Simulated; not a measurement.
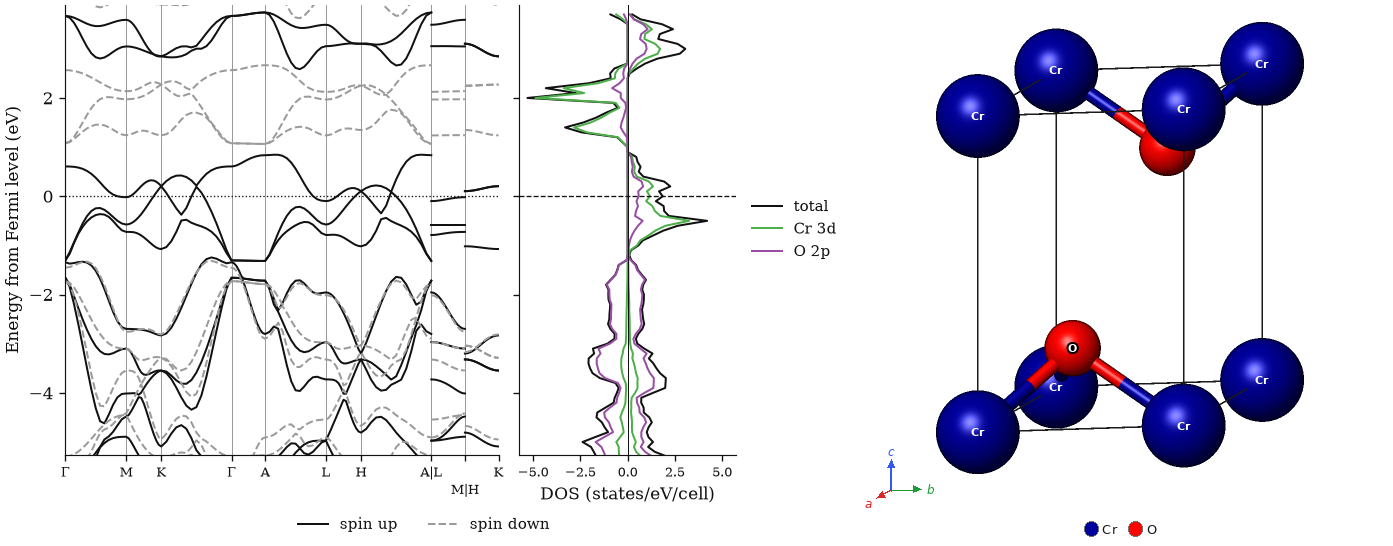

Band structure and density of states, beside the structure. Energies are counted from the Fermi level. The partial curves are projected on Löwdin-orthogonalised atomic shells. Spin-down states are drawn negative.

The material is CrO$_{2}$, space group P-3m1 (No. 164), 3 atoms in the cell; a = 2.88 Å, b = 2.88 Å, c = 4.51 Å, α = 90.00°, β = 90.00°, γ = 120.00°.

DFT PBE+D3(BJ), scalar-relativistic, plane waves, PAW, spin-polarised, 18×18×10 k mesh, 420 eV cutoff, Gaussian smearing of 0.1 eV.

> Metal or insulator? Look at both spins.

A half-metal: spin-up bands cross the Fermi level, while the spin-down bands leave a gap of 2.38 eV along the path around it. The cell's moment is 2.0 μB, a whole number as a half-metal requires.

> What is the density of states at the Fermi level?

The density of states at the Fermi level is about 1.8 per eV and cell (mean within 0.25 eV), or 0.61 per atom.

> Which levels at H lie nearest to the Fermi level?

At H the nearest levels lie 1.02 eV below and 0.10 eV above the Fermi level.

> Which states dominate at the Fermi level?

By projected weight, the states within 0.3 eV of the Fermi level are Cr 3d (65 %) and O 2p (30 %).

> What do the unequal spin channels mean for the moment?

The two spin channels differ: the cell has a net moment of 2.0 μB, with spin up in the majority.

The structure is an invented one, so it need not be a known or stable phase.

The run behind this (3 atoms in its input, 2 SCF iterations) needed 87 s (wall time) on one thread of Intel Xeon Platinum 8259CL (Skylake/Cascade Lake), with a peak memory of 0.62 GiB. The command was `dft run input.yaml --threads 1 --pin off --max-ram 2048MiB --backend cpu --events-out ev --progress --plain --runs-dir out`. The host was shared, and the program was a development build.
